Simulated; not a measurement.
# Calculations on AlBH5O3Cl

## 1. Relaxation

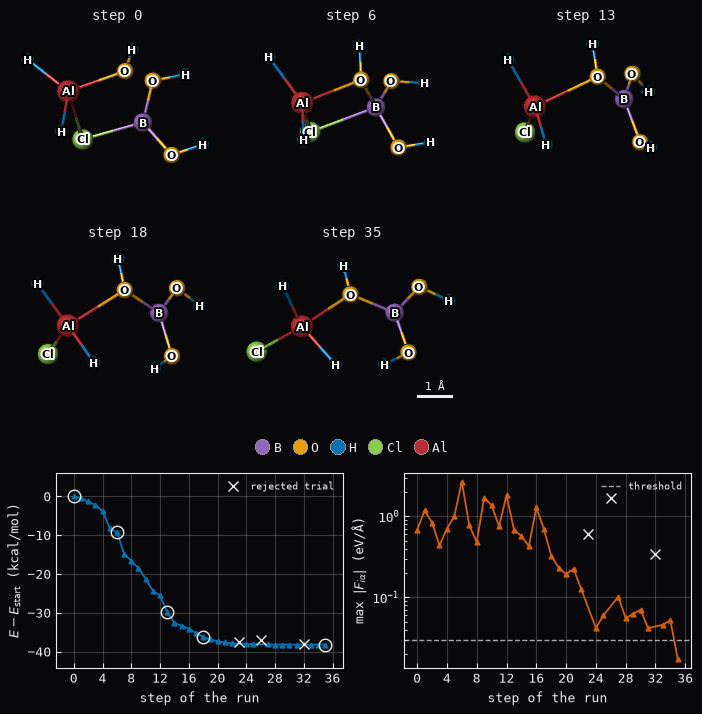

Frames of a relaxation of AlBH5O3Cl, marked on the history of the run. The picture is a ball-and-stick view, seen at a tilt.

The run was meant to prepare an end point of a later path (reaction) calculation, from a guessed geometry; whether the relaxed structure still is that end point isn't judged here.

Level of theory: RKS PBE/def2-SVP. (no spin polarisation; force threshold 0.03 eV/Å; at most 50 steps)

> What happens along the run?

After 32 accepted moves (35 points after the start) the energy has fallen by 38.2 kcal/mol. Largest force component: 0.67 eV/Å at the start, 0.017 eV/Å at the end. The line search rejected the trial steps at points 23, 26, 32 of the run, counted from 0. An H atom moves most after the best rigid fit: 1.81 Å. Largest moves by element: H 1.81 Å, Cl 1.78 Å, O 1.35 Å, B 1.03 Å, Al 0.64 Å. Among the contacts that change: B–Cl 1.825 → 4.177 Å, B–O 2.604 → 1.435 Å, Al–Cl 2.684 → 2.147 Å, Al–O 1.763 → 1.988 Å. New bonds form, among them: B–O (2.60 → 1.43 Å). Bonds break, among them: B–Cl (1.82 → 4.18 Å). Among the angles between lasting bonds that change: Cl–Al–H 96.5° → 116.5°, O–Al–H 113.6° → 95.1°, O–Al–H 118.6° → 101.9°. Among other motions, torsion angles change about B–O by about 165°. Cost: 53 s on 4 threads of Arm Neoverse V2, with other jobs on the host, peak memory 0.17 GiB. From step 0 to 6: an O atom moves most (0.68 Å), energy −9.27 kcal/mol. From step 6 to 13: an H atom moves most (0.74 Å), energy −20.6 kcal/mol. From step 13 to 18: an H atom moves most (0.83 Å), energy −6.27 kcal/mol. From step 18 to 35: the Cl atom moves most (0.83 Å), energy −2.06 kcal/mol.

## 2. Relaxation

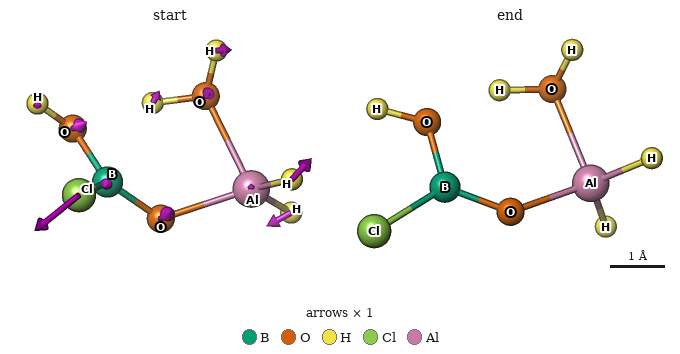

The structure of AlBH$_{5}$O$_{3}$Cl before (left) and after (right) a relaxation, at one scale. The purple arrows give the displacements, at their true length.

The picture is a ball-and-stick view, seen from a free direction.

The run was meant to prepare an end point of a later path (reaction) calculation, from a guessed geometry; whether the relaxed structure still is that end point isn't judged here.

These are results of an electronic-structure code, RKS PBE/def2-SVP, not measurements. Settings: no spin polarisation; force threshold 0.03 eV/Å; at most 50 steps.

> What changed between the two?

The energy falls by 0.511 eV in 12 geometry steps. The largest force component goes from 1.4 to 0.013 eV/Å. The Cl atom moves most after the best rigid fit: 1.23 Å. Largest moves by element: Cl 1.23 Å, O 0.80 Å, H 0.65 Å, B 0.27 Å, Al 0.11 Å. Near-neighbour distances that change, for instance: B–O 1.355 → 1.320 Å, Al–O 1.966 → 1.995 Å, B–O 1.400 → 1.413 Å, Al–O 1.793 → 1.804 Å. Among the angles between lasting bonds that change: H–O–Al 129.3° → 112.4°, O–Al–O 82.5° → 95.3°, B–O–Al 124.5° → 134.8°. Among other motions, torsion angles change about B–O by about 90°, Al–O by about 50°.

## 3. Path

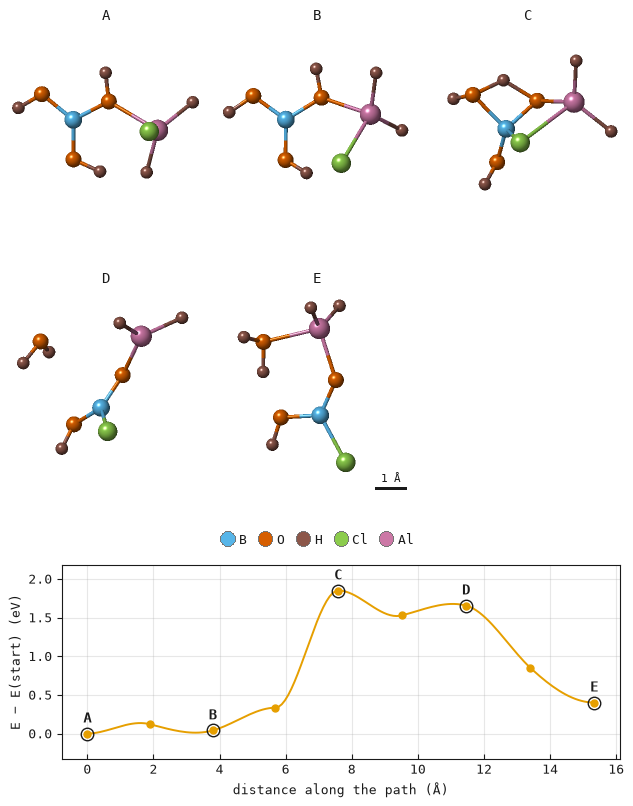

NEB run on AlBH5O3Cl. Images are numbered from 0 (start) to 8 (end). Frames A to E are images 0, 2, 4, 6, 8. The picture is a ball-and-stick view, seen from a free direction.

Method: RKS PBE/def2-SVP. Settings: 7 movable images; climbing image; force threshold 0.05 eV/Å; iteration limit 60; starting path through a guess of the saddle point.

Q: Read off the barrier and say what moves.

A: The energy climbs by 1.85 eV to image 4 and then falls by 1.45 eV, so the end point sits at +0.40 eV. The profile has 3 maxima (images 1, 4, 6) with a dip at image 2, 5 (+0.04 eV, +1.53 eV), so the process runs in steps. The path has more than one stage, and so few images may leave a stage unresolved. Breaking: B–O (1.36 → 3.11 Å), Al–Cl (2.15 → 4.54 Å), H–O (0.98 → 2.59 Å). Forming: B–Cl (4.18 → 1.79 Å), Al–O (4.25 → 1.99 Å), H–O (2.41 → 1.01 Å). The band converged in 40 iterations. The largest component of the band force went from 19000 to 0.043 eV/Å. The climbing image converged on the top of the path. Its vibrational analysis gives one imaginary mode (1141i cm⁻¹), as a transition state must have.
